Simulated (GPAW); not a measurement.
# Near-edge structure at the P K edge of AsP (R3m)

Aim: the near-edge shape at the P K edge of AsP (R3m), and what the core hole does to it.

Main program and level: GPAW 26.7.0; X-ray absorption from dipole matrix elements to empty bands, plane-wave PAW LDA.

## Step 1: The starting structure

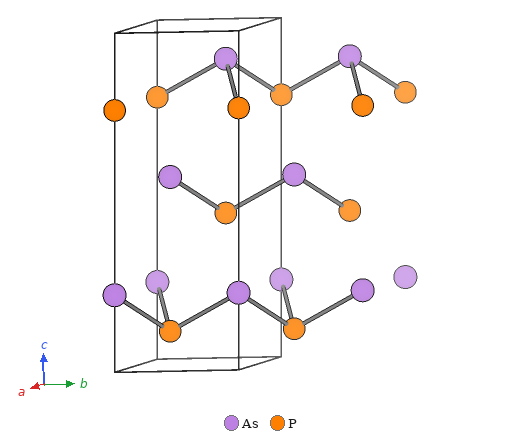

The starting structure, seen slightly off an axis (arsenic purple, phosphorus orange). 1×2×1 cells are drawn. This picture shows the conventional cell, with its axes. Bonds to atoms that aren't drawn are left out. Some periodic images of atoms are drawn too.

## Step 2: Ground state of the crystal

A plain self-consistent run shows whether there is a gap, which decides the set-up of the core-hole run.

Input file scf.py:

```python
import numpy as np
from ase import Atoms
from ase.parallel import parprint, paropen
from gpaw import GPAW, PW, FermiDirac, Mixer, MixerDif, setup_paths
from gpaw.test import gen
setup_paths.insert(0, '.')
gen('P', name='nch1s', xcname='LDA', corehole=(1, 0, 0), write_xml=True)
from gpaw.mpi import world
world.barrier()

atoms = Atoms('AsP',
    cell=[[1.84263222, 1.06384421, 3.32627463],
     [-1.84263222, 1.06384421, 3.32627463],
     [0, -2.12768841, 3.32627463]],
    scaled_positions=[[0.772523, 0.772523, 0.772523],
     [0.227477, 0.227477, 0.227477]],
    pbc=True)
atoms.calc = calc = GPAW(legacy_gpaw=True, mode=PW(430), xc='LDA', setups={1: 'nch1s'},
    kpts={'size': (8, 8, 8), 'gamma': True}, occupations=FermiDirac(0.05),
    charge=0, mixer=Mixer(0.1, 5, 50), maxiter=150,
    convergence={'density': 0.0001}, txt='scf.txt')
energy = atoms.get_potential_energy() + calc.get_reference_energy()
ef = calc.get_fermi_level()
out = dict(energy=energy, fermi=ef, forces=atoms.get_forces().tolist())
parprint(f'all-electron energy {energy:.4f} eV, Fermi level {ef:.4f} eV')
ev = np.array([[calc.get_eigenvalues(k, s) for k in range(len(calc.get_ibz_k_points()))] for s in range(calc.get_number_of_spins())])
out['homo'], out['lumo'], out['counts'] = ev[ev < ef].max(), ev[ev > ef].min(), sorted(set((ev < ef).sum((0, 2)).tolist()))
out['filled'] = (ev[:, 0] < ef).sum(1).tolist()
import json
with paropen('out.json', 'w') as f:
    json.dump(out, f)
```

Started as:

```
OMP_NUM_THREADS=1 mpirun -n 4 gpaw python scf.py
```

Numbers of over 12 decimals in the logs are rounded to 6 here.

Output:

```text
Input parameters:
  convergence: {density: 0.0001}
  kpts: {gamma: True,
         size: (8, 8, 8)}
  maxiter: 150
  mixer: {backend: pulay,
          beta: 0.1,
          method: separate,
          nmaxold: 5,
          weight: 50}
  mode: {ecut: 430.0,
         name: pw}
  occupations: {fixmagmom: False,
                name: fermi-dirac,
                width: 0.05}
  setups: {1: nch1s}

Initialize ...

[... PAW data sets ...]

Reference energy: -70692.513634  # eV

Spin-paired calculation

[... convergence settings ...]
Symmetries present (total): 2
  [... symmetry matrices ...]

512 k-points: 8 x 8 x 8 Monkhorst-Pack grid + [1/16,1/16,1/16]
150 k-points in the irreducible part of the Brillouin zone
       k-points in crystal coordinates                weights
   0:     0.00000000    0.00000000    0.00000000          1/512
   1:     0.00000000    0.00000000    0.12500000          2/512
   2:     0.00000000    0.00000000    0.25000000          2/512
   3:     0.00000000    0.00000000    0.37500000          2/512
   4:     0.00000000    0.00000000    0.50000000          1/512
   5:     0.12500000   -0.12500000    0.00000000          2/512
   6:     0.12500000   -0.12500000    0.12500000          4/512
   7:     0.12500000   -0.12500000    0.25000000          4/512
   8:     0.12500000   -0.12500000    0.37500000          4/512
   9:     0.12500000   -0.12500000    0.50000000          2/512
          ...
 149:     0.50000000    0.50000000    0.50000000          1/512

Wave functions: Plane wave expansion
  Cutoff energy: 430.000 eV
  Number of coefficients (min, max): 773, 810
  Pulay-stress correction: 0.000000 eV/Ang^3 (de/decut=0.000000)
  Using FFTW library
  Wavefunction extrapolation:
    Improved wavefunction reuse through dual PAW basis

Occupation numbers: Fermi-Dirac:
  width: 0.0500  # eV

Eigensolver
   Davidson(niter=2)

Densities:
  Coarse grid: 20*20*20 grid
  Fine grid: 40*40*40 grid
  Total Charge: 0.000000

Density mixing:
  Method: separate
  Backend: pulay
  Linear mixing parameter: 0.1
  old densities: 5
  Width of damping distribution: 1.1
  Damping of long wavelength oscillations: 50

[... Hamiltonian set-up ...]
Number of atoms: 2
Number of atomic orbitals: 8
Number of bands in calculation: 8
Number of valence electrons: 10
Bands to converge: occupied

... initialized

Initializing position-dependent things.

Density initialized from atomic densities
Creating initial wave functions:
  8 bands from LCAO basis set

       As

       P

Atomic positions and initial magnetic moments

Positions:
   0 As    -0.000000    0.000000    7.708871    ( 0.0000,  0.0000,  0.0000)
   1 P      0.000000    0.000000    2.269953    ( 0.0000,  0.0000,  0.0000)

Unit cell:
           periodic     x           y           z      points  spacing
  1. axis:    yes    1.842632    1.063844    3.326275    20     0.1520
  2. axis:    yes   -1.842632    1.063844    3.326275    20     0.1520
  3. axis:    yes    0.000000   -2.127688    3.326275    20     0.1520

  Lengths:   3.948564   3.948564   3.948564
  Angles:   55.635256  55.635256  55.635256

Effective grid spacing dv^(1/3) = 0.1697

iter:   1   -11.349426
iter:   2   -11.344111   -1.99  -1.11
iter:   3   -11.313936   -2.52  -1.16
iter:   4   -11.308205   -4.08  -1.57
iter:   5   -11.303519   -3.38  -1.65
iter:   6   -11.303285c  -4.72  -2.42
iter:   7   -11.303198c  -5.03  -2.60
iter:   8   -11.303184c  -6.21  -3.18
iter:   9   -11.303183c  -6.80  -3.48
iter:  10   -11.303184c  -7.54c -3.93
iter:  11   -11.303184c  -9.12c -4.29c

Converged after 11 iterations.

Dipole moment: (-0.000000, -0.000000, 1.168073) |e|*Ang

Energy contributions relative to reference atoms: (reference = -70692.513634)

Kinetic:        +11.441751
Potential:      -11.524830
External:        +0.000000
XC:             -11.198966
Entropy (-ST):   -0.001661
Local:           -0.020308
SIC:             +0.000000
--------------------------
Free energy:    -11.304014
Extrapolated:   -11.303184

Showing only first 2 kpts
 Kpt  Band  Eigenvalues  Occupancy
  0     3      4.75864    2.00000
  0     4      4.75864    2.00000
  0     5      8.67624    0.00000
  0     6      9.91415    0.00000

  1     3      4.62217    2.00000
  1     4      5.09005    2.00000
  1     5      8.89303    0.00000
  1     6      9.65849    0.00000

Fermi level: 7.18861

No gap
No difference between direct/indirect transitions

Forces in eV/Ang:
  0 As    0.00000    0.00000    0.09654
  1 P     0.00000   -0.00000   -0.09878
Scalar-relativistic atomic LDA calculation for P (Phosphorus, Z=15)
Core hole in 1s state (1s occupation: 2.0)
450 radial gridpoints.
|------------------------------------------------|
|------------------------------------------------|
[... the atom generator's iteration count ...]

Energy contributions:
-------------------------
Kinetic:     +341.479749
XC:           -21.839194
Potential:   -660.402537
-------------------------
Total:       -340.761981

state      eigenvalue         ekin         rmax
-----------------------------------------------
1s^2.0 :   -76.281580   106.327718        0.068
2s^2.0 :    -6.362337    15.621703        0.420
2p^6.0 :    -4.575935    14.804944        0.354
3s^2.0 :    -0.515028     2.181743        1.565
3p^3.0 :    -0.205646     1.462587        1.827
-----------------------------------------------
(units: Bohr and Hartree)

Generating PAW setup
Kinetic energy of the core from tauc = 333.550059
Cutoffs:
rc(s)=1.800
rc(p)=1.800
rc(d)=1.800
rc(vbar)=1.620
rc(comp)=1.800
rc(nct)=1.800

Kinetic energy of the core states: 332.728503
Charge: 0.0
Core electrons: 10.0
Valence electrons: 5.0
Pseudo-core charge: 0.181656
Shape function alpha=3.086
Pseudo-electron charge 5.454854
state    eigenvalue         norm
--------------------------------
3s(2) :    -0.515028     1.126397
*s    :     0.484972
3p(3) :    -0.205646     1.006802
*p    :     0.794354
*d    :     0.000000
--------------------------------

Diagonalizing with gridspacing h=0.050

state   all-electron     PAW
-------------------------------
3s:      -0.515028    -0.515337
3p:      -0.205646    -0.205904
*d:                    0.038554
*f:                    0.072541
-------------------------------
all-electron energy -70703.8168 eV, Fermi level 7.1886 eV
```

It took 5.5 s on 4 MPI ranks of Arm Neoverse V1, shared host; peak memory 0.17 GiB.

The mesh shows no gap, so the system is treated as a metal and the core electron is put at the Fermi level (neutral cell).

## Step 3: Spectrum without a core hole, P atom 2

This cheap baseline ignores the attraction of the hole: it shows the absorber's empty states as they are in the ground state. The data set with a hole of occupation 0 only carries the core orbital.

The absorber has 3 As at 2.45 Å and 3 As at 3.00 Å (distorted octahedral, site symmetry 3m).

Input file xas.py:

```python
import numpy as np
from ase import Atoms
from ase.parallel import parprint, paropen
from gpaw import GPAW, PW, FermiDirac, Mixer, MixerDif, setup_paths
from gpaw.test import gen
setup_paths.insert(0, '.')
gen('P', name='nch1s', xcname='LDA', corehole=(1, 0, 0), write_xml=True)
from gpaw.mpi import world
world.barrier()

atoms = Atoms('AsP',
    cell=[[1.84263222, 1.06384421, 3.32627463],
     [-1.84263222, 1.06384421, 3.32627463],
     [0, -2.12768841, 3.32627463]],
    scaled_positions=[[0.772523, 0.772523, 0.772523],
     [0.227477, 0.227477, 0.227477]],
    pbc=True)
atoms.calc = calc = GPAW(legacy_gpaw=True, mode=PW(430), xc='LDA', setups={1: 'nch1s'},
    kpts={'size': (11, 11, 11), 'gamma': True}, occupations=FermiDirac(0.1),
    charge=0, mixer=Mixer(0.1, 5, 50), maxiter=150,
    convergence={'density': 0.0001}, txt='scf.txt')
energy = atoms.get_potential_energy() + calc.get_reference_energy()
ef = calc.get_fermi_level()
out = dict(energy=energy, fermi=ef, forces=atoms.get_forces().tolist())
parprint(f'all-electron energy {energy:.4f} eV, Fermi level {ef:.4f} eV')
ev = np.array([[calc.get_eigenvalues(k, s) for k in range(len(calc.get_ibz_k_points()))] for s in range(calc.get_number_of_spins())])
out['homo'], out['lumo'], out['counts'] = ev[ev < ef].max(), ev[ev > ef].min(), sorted(set((ev < ef).sum((0, 2)).tolist()))
out['filled'] = (ev[:, 0] < ef).sum(1).tolist()

from ase.units import Ha
from gpaw.xas import dipole_matrix_elements
nb = int(calc.get_number_of_electrons() / 2) + 27
top = nb
nscf = calc.fixed_density(kpts={'size': (10, 10, 10), 'gamma': True},
    convergence={'eigenstates': 1.0}, txt='nscf.txt')
nscf.diagonalize_full_hamiltonian(nbands=nb)
cell = atoms.cell.array
ops = [cell.T @ U.T @ np.linalg.inv(cell.T) for U in nscf.wfs.kd.symmetry.op_scc]
E = np.arange(-25, 34, 0.1)
fwhm = np.interp(E, [4, 25], [0.9, 3.5])
Y, X, zero, highest = 0, 0, 1e9, 1e9
for spin in range(nscf.get_number_of_spins()):
    wfs = nscf.wfs
    A = dipole_matrix_elements(wfs.setups[1])
    eps = np.zeros((wfs.kd.nibzkpts, nb))
    d = np.zeros((3, A.shape[1], wfs.kd.nibzkpts, nb), complex)
    for kpt in wfs.kpt_u:
        if kpt.s == spin and 1 in kpt.P_ani:
            eps[kpt.k] = kpt.eps_n * Ha
            d[:, :, kpt.k] = (kpt.weight * wfs.nspins / 2) ** 0.5 * np.inner(A, kpt.P_ani[1])
    world.sum(eps)
    world.sum(d)
    T = np.einsum('amkn,bmkn->abkn', d, d.conj()).real
    T = sum(np.einsum('ai,ijkn,bj->abkn', R, T, R) for R in ops) / len(ops)
    empty = eps > ef
    zero, highest = min(zero, eps[empty].min()), min(highest, eps[:, top - 1].min())
    lines = [(eps, T, empty)] if spin == 0 else lines + [(eps, T, empty)]
for eps, T, empty in lines:
    f = np.einsum('aakn->akn', T).reshape(3, -1)
    x = eps.ravel() - zero
    w = np.interp(x, E, fwhm) / 2.35482
    g = np.exp(-0.5 * ((E[:, None] - x) / w) ** 2) / (w * (2 * np.pi) ** 0.5)
    Y = Y + (f * empty.ravel()) @ g.T
    X = X + (f * ~empty.ravel()) @ g.T
out.update(E=E.round(2).tolist(), xas=Y.tolist(), xes=X.tolist(), zero=zero, valid=highest - zero, nk=len(eps), nb=nb)
for i in range(0, len(E), 10):
    parprint(f'{E[i]:7.2f}', *(f'{v:10.3e}' for v in Y[:, i]))
import json
with paropen('out.json', 'w') as f:
    json.dump(out, f)
```

Started as:

```
OMP_NUM_THREADS=1 mpirun -n 4 gpaw python xas.py
```

Output:

```text
Input parameters:
  convergence: {density: 0.0001}
  kpts: {gamma: True,
         size: (11, 11, 11)}
  maxiter: 150
  mixer: {backend: pulay,
          beta: 0.1,
          method: separate,
          nmaxold: 5,
          weight: 50}
  mode: {ecut: 430.0,
         name: pw}
  occupations: {fixmagmom: False,
                name: fermi-dirac,
                width: 0.1}
  setups: {1: nch1s}

Initialize ...

[...]
*p    :     0.794354
*d    :     0.000000
--------------------------------

Diagonalizing with gridspacing h=0.050

state   all-electron     PAW
-------------------------------
3s:      -0.515028    -0.515337
3p:      -0.205646    -0.205904
*d:                    0.038554
*f:                    0.072541
-------------------------------
all-electron energy -70703.8074 eV, Fermi level 7.0997 eV
[...]
32.00  4.482e-06  4.482e-06  4.696e-06
  33.00  4.608e-06  4.608e-06  4.389e-06
[key lines of the parts left out:]
Converged after 11 iterations.
Dipole moment: (-0.000000, -0.000000, 1.166223) |e|*Ang
Free energy:    -11.296492
Fermi level: 7.09967
```

The job ended after 91 s (4 MPI ranks; peak memory 0.3 GiB; 6.1 min of CPU time).

The P K spectrum, P atom 2, no core hole (energy from the lowest empty level; intensity scaled to a mean of 1 over the first 20 eV; polarised curves are means over the symmetry-equivalent atoms):

| E (eV) | isotropic | ε ⊥ c | ε ∥ c |
| --- | --- | --- | --- |
| -2.0 | 0.00 | 0.00 | 0.00 |
| -0.5 | 0.03 | 0.03 | 0.03 |
| 1.0 | 1.68 | 1.83 | 1.39 |
| 2.5 | 1.95 | 1.95 | 1.95 |
| 4.0 | 1.77 | 1.95 | 1.41 |
| 5.5 | 1.51 | 1.39 | 1.73 |
| 7.0 | 0.77 | 0.78 | 0.75 |
| 8.5 | 0.35 | 0.41 | 0.23 |
| 10.0 | 0.50 | 0.54 | 0.41 |
| 11.5 | 0.81 | 0.81 | 0.81 |
| 13.0 | 0.87 | 0.91 | 0.80 |
| 14.5 | 0.71 | 0.70 | 0.72 |
| 16.0 | 0.71 | 0.68 | 0.77 |
| 17.5 | 0.77 | 0.73 | 0.85 |
| 19.0 | 0.80 | 0.80 | 0.81 |
| 20.5 | 0.83 | 0.85 | 0.79 |
| 22.0 | 0.76 | 0.78 | 0.72 |
| 23.5 | 0.69 | 0.70 | 0.68 |
| 25.0 | 0.63 | 0.61 | 0.67 |
| 26.5 | 0.60 | 0.56 | 0.67 |
| 28.0 | 0.58 | 0.53 | 0.67 |
| 29.5 | 0.67 | 0.61 | 0.78 |

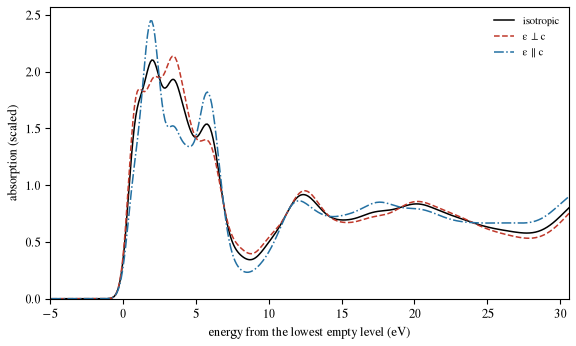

The P K edge, P atom 2, no core hole: main maxima at 2.0, 3.5 and 5.8 eV.

Main maxima below 24 eV (height): 2.0 eV (2.10), 3.5 eV (1.93), 5.8 eV (1.54), 12.4 eV (0.92) and 20.1 eV (0.84). A K edge sees empty p states on the absorber.

The same matrix elements for filled bands give the P K emission of P atom 2 (ground-state approximation; energy from the lowest empty level, largest value 1):

| E (eV) | emission |
| --- | --- |
| -24.0 | 0.00 |
| -22.5 | 0.00 |
| -21.0 | 0.00 |
| -19.5 | 0.00 |
| -18.0 | 0.00 |
| -16.5 | 0.00 |
| -15.0 | 0.00 |
| -13.5 | 0.04 |
| -12.0 | 0.05 |
| -10.5 | 0.05 |
| -9.0 | 0.05 |
| -7.5 | 0.03 |
| -6.0 | 0.44 |
| -4.5 | 0.81 |
| -3.0 | 1.00 |
| -1.5 | 0.61 |
| 0.0 | 0.08 |
| 1.5 | 0.00 |
| 3.0 | 0.00 |

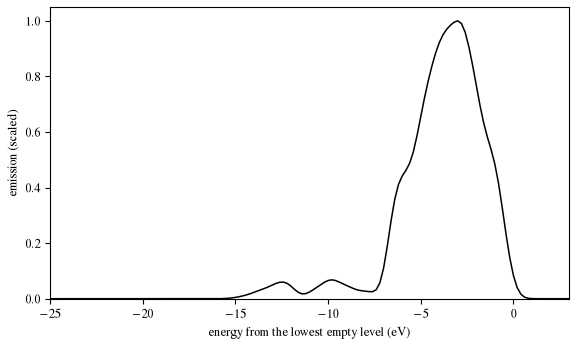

X-ray emission from the filled bands.

Emission maxima: -3.0 eV (1.00).

## Step 4: Reference energy of the supercell

The photon energy needs a difference of total energies, so the cell and mesh of the coming hole run are first run without a hole.

scf.py: that of step 2 with these lines changed.

```diff
@@ -10,11 +10,23 @@
 
-atoms = Atoms('AsP',
-    cell=[[1.84263222, 1.06384421, 3.32627463],
-     [-1.84263222, 1.06384421, 3.32627463],
-     [0, -2.12768841, 3.32627463]],
-    scaled_positions=[[0.772523, 0.772523, 0.772523],
-     [0.227477, 0.227477, 0.227477]],
+atoms = Atoms('As7P7',
+    cell=[[-3.68526443, -4.25537682, -3.32627463],
+     [-5.52789665, 1.06384421, 3.32627463],
+     [-1.84263222, 5.31922103, -3.32627463]],
+    scaled_positions=[[0.227477, 0.772523, 0.227477],
+     [0.51319129, 0.20109443, 0.37033414],
+     [0.08461986, 0.05823729, 0.65604843],
+     [0.65604843, 0.91538014, 0.94176271],
+     [0.79890557, 0.62966586, 0.51319129],
+     [0.37033414, 0.48680871, 0.79890557],
+     [0.94176271, 0.34395157, 0.08461986],
+     [0.772523, 0.227477, 0.772523],
+     [0.05823729, 0.65604843, 0.91538014],
+     [0.62966586, 0.51319129, 0.20109443],
+     [0.20109443, 0.37033414, 0.48680871],
+     [0.34395157, 0.08461986, 0.05823729],
+     [0.91538014, 0.94176271, 0.34395157],
+     [0.48680871, 0.79890557, 0.62966586]],
     pbc=True)
-atoms.calc = calc = GPAW(legacy_gpaw=True, mode=PW(430), xc='LDA', setups={1: 'nch1s'},
-    kpts={'size': (8, 8, 8), 'gamma': True}, occupations=FermiDirac(0.05),
+atoms.calc = calc = GPAW(legacy_gpaw=True, mode=PW(430), xc='LDA', setups={7: 'nch1s'},
+    kpts={'size': (4, 4, 4), 'gamma': True}, occupations=FermiDirac(0.1),
     charge=0, mixer=Mixer(0.1, 5, 50), maxiter=150,
```

Started as:

```
OMP_NUM_THREADS=1 mpirun -n 4 gpaw python scf.py
```

Output:

```text
Input parameters:
  convergence: {density: 0.0001}
  kpts: {gamma: True,
         size: (4, 4, 4)}
  maxiter: 150
  mixer: {backend: pulay,
          beta: 0.1,
          method: separate,
          nmaxold: 5,
          weight: 50}
  mode: {ecut: 430.0,
         name: pw}
  occupations: {fixmagmom: False,
                name: fermi-dirac,
                width: 0.1}
  setups: {7: nch1s}

Initialize ...

[...]
3s(2) :    -0.515028     1.126397
*s    :     0.484972
3p(3) :    -0.205646     1.006802
*p    :     0.794354
*d    :     0.000000
--------------------------------

Diagonalizing with gridspacing h=0.050

state   all-electron     PAW
-------------------------------
3s:      -0.515028    -0.515337
3p:      -0.205646    -0.205904
*d:                    0.038554
*f:                    0.072541
-------------------------------
all-electron energy -494926.5993 eV, Fermi level 7.1219 eV
[key lines of the parts left out:]
Converged after 11 iterations.
Dipole moment: (0.000000, -0.000000, 0.096483) |e|*Ang
Free energy:    -79.036809
Fermi level: 7.12193
```

Run time: 33 s. Hardware: 4 MPI ranks; peak memory 0.3 GiB; 2.2 min of CPU time.

Reference energy: -494926.599 eV with the cores included.

[end of part 1 of 2]

[Banner, clock and machine lines of the logs are left out without a mark of their own.]

[Logs are printed without paths, hosts, clocks, repeated set-up lines and the standing remarks that a program may print on its own settings, such as how far it seeks lower states.]

[Hosts, paths, dates, database ids (printed as entryN), source tags and the programs' standing remarks are cut or masked in the printed files.]

[Lists of maxima count a maximum above −3 eV only where it reaches 4 % of the highest in the window and stands out from its surroundings by 2 % of it (1.5 % where it reaches 55 %); shoulders and weaker maxima are passed over, and of the rest the first, up to two pre-edge ones and the few strongest are named.]
